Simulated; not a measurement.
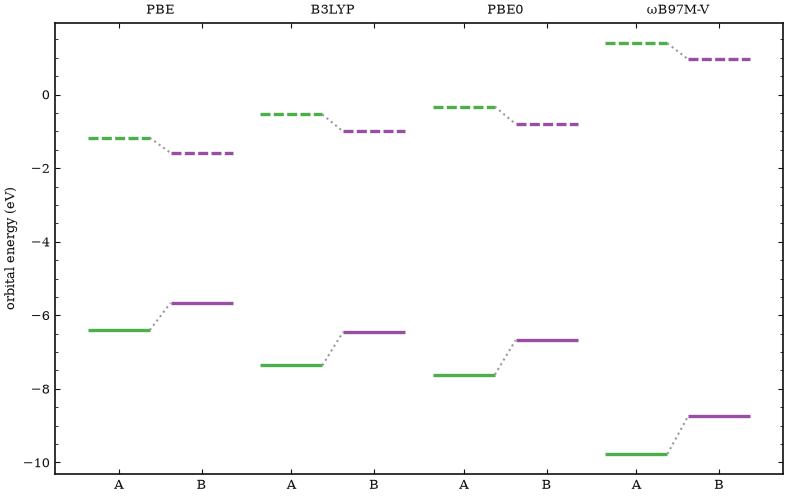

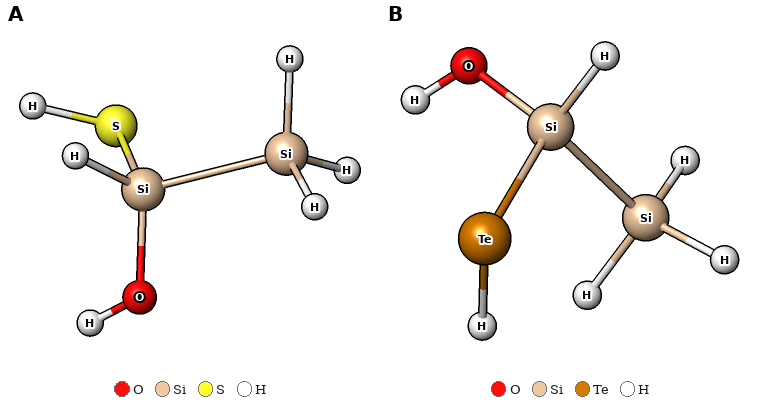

One change: A, Si₂H₆SO (SMILES O[Si@@H]([SiH3])S), becomes B, Si₂H₆TeO (SMILES O[Si@H]([SiH3])[TeH]). SH on Si is replaced by TeH. HOMO (solid) and LUMO (dashed) computed in def2-TZVPP at PBE0-D4/def2-TZVP geometries, both minima by their frequencies, gas phase. Empty levels above zero depend strongly on the basis.

Q: What does the change do to HOMO and LUMO?

A: PBE: the HOMO rises by 0.74 eV, the LUMO falls by 0.41 eV, and the separation goes from 5.23 to 4.08 eV. B3LYP: the HOMO rises by 0.91 eV, the LUMO falls by 0.46 eV, and the separation goes from 6.82 to 5.45 eV. PBE0: the HOMO rises by 0.93 eV, the LUMO falls by 0.47 eV, and the separation goes from 7.28 to 5.88 eV. ωB97M-V: the HOMO rises by 1.03 eV, the LUMO falls by 0.44 eV, and the separation goes from 11.16 to 9.70 eV.

Q: Do the functionals agree on the effect?

A: They agree on the direction for both levels; the HOMO shift lies between 0.74 and 1.03 eV and the LUMO shift between −0.47 and −0.41 eV, while the separations themselves differ by up to 5.9 eV between functionals.

Caveats: core potentials past krypton; spin-orbit coupling is left out, and with Te it can shift these values.
